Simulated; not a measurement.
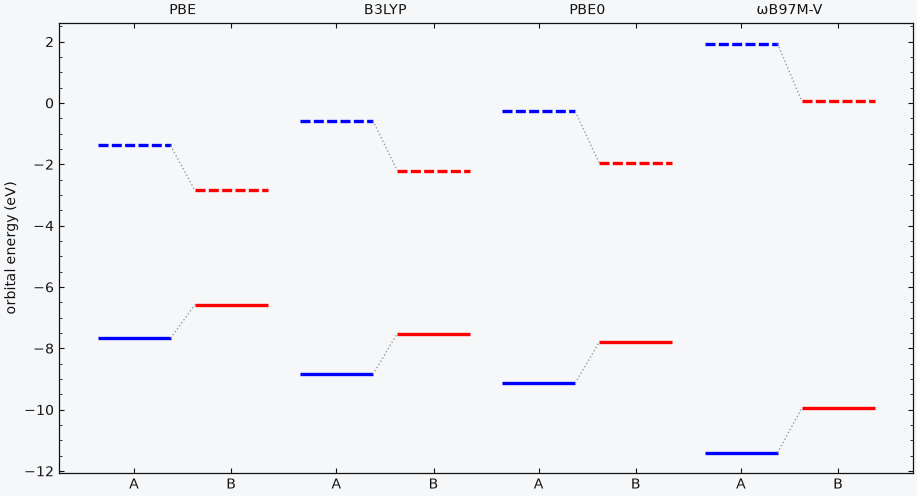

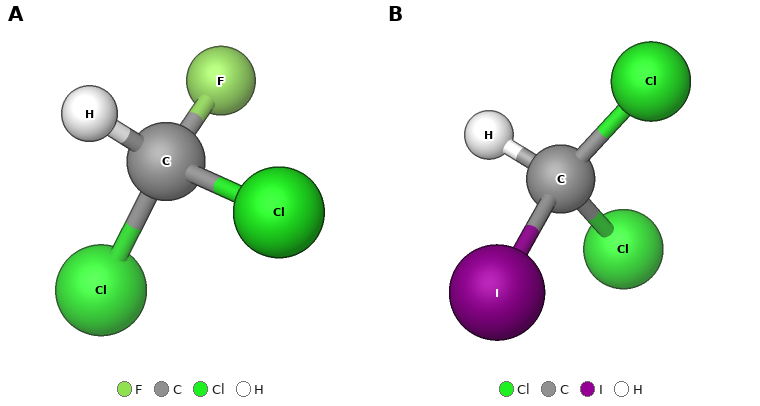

One change: A, CHCl₂F (SMILES FC(Cl)Cl), becomes B, CHCl₂I (SMILES ClC(Cl)I). F on C is replaced by I. HOMO (solid) and LUMO (dashed) computed in def2-TZVPP at PBE0-D4/def2-TZVP geometries, both minima by their frequencies, gas phase. Empty levels above zero depend strongly on the basis.

> What does the change do to HOMO and LUMO?

PBE: the HOMO rises by 1.09 eV, the LUMO falls by 1.47 eV, and the separation goes from 6.28 to 3.73 eV. B3LYP: the HOMO rises by 1.33 eV, the LUMO falls by 1.63 eV, and the separation goes from 8.28 to 5.32 eV. PBE0: the HOMO rises by 1.35 eV, the LUMO falls by 1.70 eV, and the separation goes from 8.86 to 5.81 eV. ωB97M-V: the HOMO rises by 1.45 eV, the LUMO falls by 1.88 eV, and the separation goes from 13.34 to 10.01 eV.

> Do the functionals agree on the effect?

They agree on the direction for both levels; the HOMO shift lies between 1.09 and 1.45 eV and the LUMO shift between −1.88 and −1.47 eV, while the separations themselves differ by up to 7.1 eV between functionals.

Known limits of this run: core potentials past krypton; spin-orbit coupling is left out, and with I it can shift these values.
